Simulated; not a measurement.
Frequency calculation, with input and output: GeHF3

GeHF3, SMILES [F][GeH]([F])[F], computed with CCSD/cc-pVDZ, RHF.

The geometry was optimised with CCSD/cc-pVDZ. Figures and captions count atoms from 1; the log counts them from 0 in places.

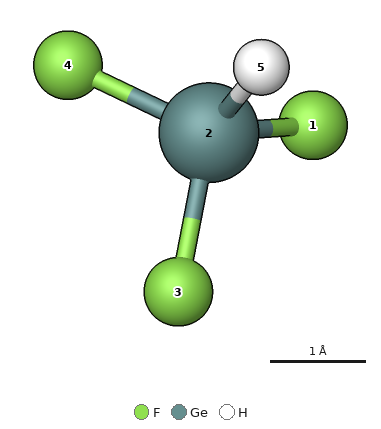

Fig. 1: The structure as given in the input (ball-and-stick view, seen at a tilt; atoms are numbered from 1 in the order of the input). Sticks mark near contacts. Bond lengths as drawn: F–Ge 1.73 Å and Ge–H 1.51 Å.

The input
```yaml
crystal:
  periodic: [false, false, false]
  atoms:
    - {symbol: F, position_ang: [-0.243747, -0.744209, 1.503596]}
    - {symbol: Ge, position_ang: [0.094965, -0.008712, -0.023231]}
    - {symbol: F, position_ang: [-0.673349, 1.539343, -0.013105]}
    - {symbol: F, position_ang: [-0.708909, -0.957234, -1.223637]}
    - {symbol: H, position_ang: [1.580841, 0.097012, -0.284923]}
basis:
  gaussian:
    orbitals: cc-pVDZ
total_charge: 0
correlation:
  method: ccsd
accuracy: high
scf:
  omitted_lower_state_checks: [cluster_reference]
phonons:
  temperatures:
    t_min: 298.15
    t_max: 298.15
    t_step: 1
```

Run as:
```bash
dft run run.yaml --threads 1 --pin off --max-ram 3480MiB --events-out events.jsonl --progress --plain --runs-dir runs
```

Output
```
Functional definition: HF
  name "HF"
  exchange = exact_x
  correlation = 0
these checks for a lower state are left out or cut short: cluster_reference
1619 factors; integrals over basis functions are off by at most 3.0e-9 eV
mean field evaluation 1: about -64605.8697 eV, gradient 4.2e1 eV
mean field evaluation 2: about -64605.9882 eV, gradient 4.3e1 eV
mean field evaluation 4: about -64609.2877 eV, gradient 1.8e0 eV
mean field evaluation 8: about -64609.3215 eV, gradient 1.1e-1 eV
mean field evaluation 16: about -64609.3216 eV, gradient 2.5e-8 eV
mean field -64609.32159369 eV, -2374.3487747972 hartree, gradient 2.5e-8 eV, S^2 0.000000; 0 other end points of the search recorded, 0 dependent functions left out
12 core orbitals not correlated: weight in the atoms' cores, before any rotation towards them, 1.000 or more for the frozen orbitals, at most 0.000 for the correlated occupied ones
reference -64609.32159369 eV, -2374.3487747972 hartree; 18, 18 occupied and 44, 44 virtual orbitals, 1619 factors
second order -18.42992711 eV of doubles, -0.00000000 eV of singles
cycle   1  -18.16535043 eV  change    2.6e-1 eV  update   1.0e-1
cycle   2  -18.57379985 eV  change   -4.1e-1 eV  update   3.1e-2
cycle   3  -18.68902595 eV  change   -1.2e-1 eV  update   1.6e-2
cycle   4  -18.67937619 eV  change    9.6e-3 eV  update   2.9e-3
cycle   5  -18.67619357 eV  change    3.2e-3 eV  update   1.2e-3
cycle   6  -18.67671633 eV  change   -5.2e-4 eV  update   3.3e-4
cycle   7  -18.67665511 eV  change    6.1e-5 eV  update   1.1e-4
cycle   8  -18.67656881 eV  change    8.6e-5 eV  update   3.0e-5
cycle   9  -18.67656741 eV  change    1.4e-6 eV  update   1.0e-5
cycle  10  -18.67657527 eV  change   -7.9e-6 eV  update   3.4e-6
cycle  11  -18.67657357 eV  change    1.7e-6 eV  update   7.8e-7
cycle  12  -18.67657468 eV  change   -1.1e-6 eV  update   2.3e-7
cycle  13  -18.67657493 eV  change   -2.5e-7 eV  update   5.9e-8
cycle  14  -18.67657493 eV  change   9.0e-10 eV  update   2.7e-8
cycle  15  -18.67657406 eV  change    8.7e-7 eV  update   1.0e-7
cycle  16  -18.67657403 eV  change    2.3e-8 eV  update   2.7e-8
cycle  17  -18.67657399 eV  change    4.5e-8 eV  update   8.9e-9
cycle  18  -18.67657398 eV  change    7.1e-9 eV  update   2.6e-9
cycle  19  -18.67657398 eV  change   7.5e-10 eV  update  8.4e-10
the calculation of the forces begins
these checks for a lower state are left out or cut short: starts, cluster_reference, orbital_swaps, neighbouring_geometries, increment
1619 factors; integrals over basis functions are off by at most 3.0e-9 eV
mean field -64609.32181458 eV, -2374.3487829145 hartree, gradient 5.1e-8 eV, S^2 0.000000; 0 other end points of the search recorded, 0 dependent functions left out
[... from here on the field's lines of each further geometry are left out, up to the last ...]
12 core orbitals not correlated: weight in the atoms' cores, before any rotation towards them, 1.000 or more for the frozen orbitals, at most 0.000 for the correlated occupied ones
reference -64609.32123585 eV, -2374.3487616466 hartree; 18, 18 occupied and 44, 44 virtual orbitals, 1619 factors
second order -18.43017340 eV of doubles, -0.00000000 eV of singles
cycle   1  -18.16554064 eV  change    2.6e-1 eV  update   1.0e-1
cycle   2  -18.57407816 eV  change   -4.1e-1 eV  update   3.1e-2
cycle   3  -18.68935414 eV  change   -1.2e-1 eV  update   1.6e-2
cycle   4  -18.67970091 eV  change    9.7e-3 eV  update   2.9e-3
cycle   5  -18.67651733 eV  change    3.2e-3 eV  update   1.2e-3
cycle   6  -18.67704053 eV  change   -5.2e-4 eV  update   3.3e-4
cycle   7  -18.67697910 eV  change    6.1e-5 eV  update   1.1e-4
cycle   8  -18.67689294 eV  change    8.6e-5 eV  update   3.0e-5
cycle   9  -18.67689139 eV  change    1.6e-6 eV  update   1.0e-5
cycle  10  -18.67689929 eV  change   -7.9e-6 eV  update   3.4e-6
cycle  11  -18.67689764 eV  change    1.7e-6 eV  update   7.8e-7
cycle  12  -18.67689876 eV  change   -1.1e-6 eV  update   2.3e-7
cycle  13  -18.67689897 eV  change   -2.2e-7 eV  update   5.9e-8
cycle  14  -18.67689899 eV  change   -1.8e-8 eV  update   2.8e-8
cycle  15  -18.67689832 eV  change    6.7e-7 eV  update   1.1e-7
cycle  16  -18.67689830 eV  change    2.5e-8 eV  update   2.7e-8
cycle  17  -18.67689826 eV  change    4.0e-8 eV  update   8.7e-9
cycle  18  -18.67689826 eV  change    4.3e-9 eV  update   2.5e-9
the calculation of the forces begins
these checks for a lower state are left out or cut short: starts, cluster_reference, orbital_swaps, neighbouring_geometries, increment
1619 factors; integrals over basis functions are off by at most 3.0e-9 eV
mean field evaluation 256: about -64609.3219 eV, gradient 1.1e-8 eV
mean field -64609.32188126 eV, -2374.3487853649 hartree, gradient 5.1e-8 eV, S^2 0.000000; 0 other end points of the search recorded, 0 dependent functions left out
12 core orbitals not correlated: weight in the atoms' cores, before any rotation towards them, 1.000 or more for the frozen orbitals, at most 0.000 for the correlated occupied ones
reference -64609.32188126 eV, -2374.3487853649 hartree; 18, 18 occupied and 44, 44 virtual orbitals, 1619 factors
second order -18.42968427 eV of doubles, -0.00000000 eV of singles
cycle   1  -18.16516312 eV  change    2.6e-1 eV  update   1.0e-1
cycle   2  -18.57352534 eV  change   -4.1e-1 eV  update   3.1e-2
cycle   3  -18.68870166 eV  change   -1.2e-1 eV  update   1.6e-2
cycle   4  -18.67905526 eV  change    9.6e-3 eV  update   2.9e-3
cycle   5  -18.67587358 eV  change    3.2e-3 eV  update   1.2e-3
cycle   6  -18.67639614 eV  change   -5.2e-4 eV  update   3.3e-4
cycle   7  -18.67633486 eV  change    6.1e-5 eV  update   1.1e-4
cycle   8  -18.67624859 eV  change    8.6e-5 eV  update   3.0e-5
cycle   9  -18.67624731 eV  change    1.3e-6 eV  update   1.0e-5
cycle  10  -18.67625515 eV  change   -7.8e-6 eV  update   3.4e-6
cycle  11  -18.67625344 eV  change    1.7e-6 eV  update   7.8e-7
cycle  12  -18.67625455 eV  change   -1.1e-6 eV  update   2.3e-7
cycle  13  -18.67625479 eV  change   -2.4e-7 eV  update   6.0e-8
cycle  14  -18.67625479 eV  change  -7.4e-10 eV  update   2.8e-8
cycle  15  -18.67625410 eV  change    6.9e-7 eV  update   1.2e-7
cycle  16  -18.67625412 eV  change   -1.8e-8 eV  update   3.2e-8
cycle  17  -18.67625407 eV  change    4.8e-8 eV  update   1.2e-8
cycle  18  -18.67625407 eV  change  -1.2e-10 eV  update   3.8e-9
the calculation of the forces begins
Total energy: -64627.99816767 eV, -2375.0351262315 hartree
Atom 0 at    -0.243747    -0.744209     1.503596 Å, force     0.000071    -0.000005     0.000005 eV/Å
Atom 1 at     0.094965    -0.008712    -0.023231 Å, force     0.000170     0.000017    -0.000023 eV/Å
Atom 2 at    -0.673349     1.539343    -0.013105 Å, force     0.000066     0.000025    -0.000014 eV/Å
Atom 3 at    -0.708909    -0.957234    -1.223637 Å, force     0.000062    -0.000010    -0.000033 eV/Å
Atom 4 at     1.580841     0.097012    -0.284923 Å, force    -0.000370    -0.000026     0.000065 eV/Å
Dipole moment:     0.506469     0.036036    -0.089200 e Å
Vibrations: 229.79 229.79 285.66 733.72 733.74 742.19 782.69 782.69 2302.17 cm⁻¹, zero-point energy 0.422937 eV
Checks for a lower state left out: cluster_reference
```

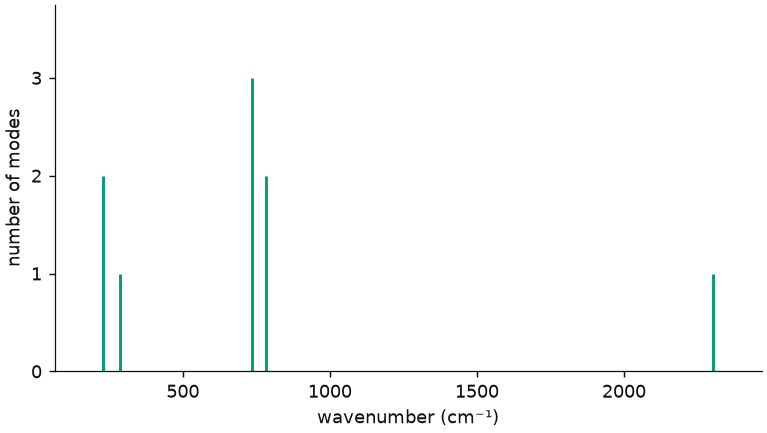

Fig. 2: Harmonic vibrational wavenumbers from the force constants; neighbouring modes closer than 9 cm⁻¹ are counted in one stick. 9 modes from 230 to 2302 cm⁻¹, none imaginary.

Results in brief

| quantity | value |
| --- | --- |
| outcome | converged |
| total energy | −2375.035126 hartree |
| SCF energy | −2374.348775 hartree |
| MP2 energy | −2375.026062 hartree |
| CCSD energy | −2375.035126 hartree |
| correlation energy | −0.686351 hartree |
| basis functions | 74 |
| largest force | 0.000 eV/Å |
| T1 diagnostic | 0.012 |
| SCF solution under orbital rotations | stable |
| zero-point energy | 0.015543 hartree |
| wavenumbers, lowest and highest | 230 and 2302 cm⁻¹ |
| hardware | 1 thread of Arm Neoverse V1, 24 GiB of memory available, shared host |
| wall time | 12 min |
| peak memory | 0.45 GiB |
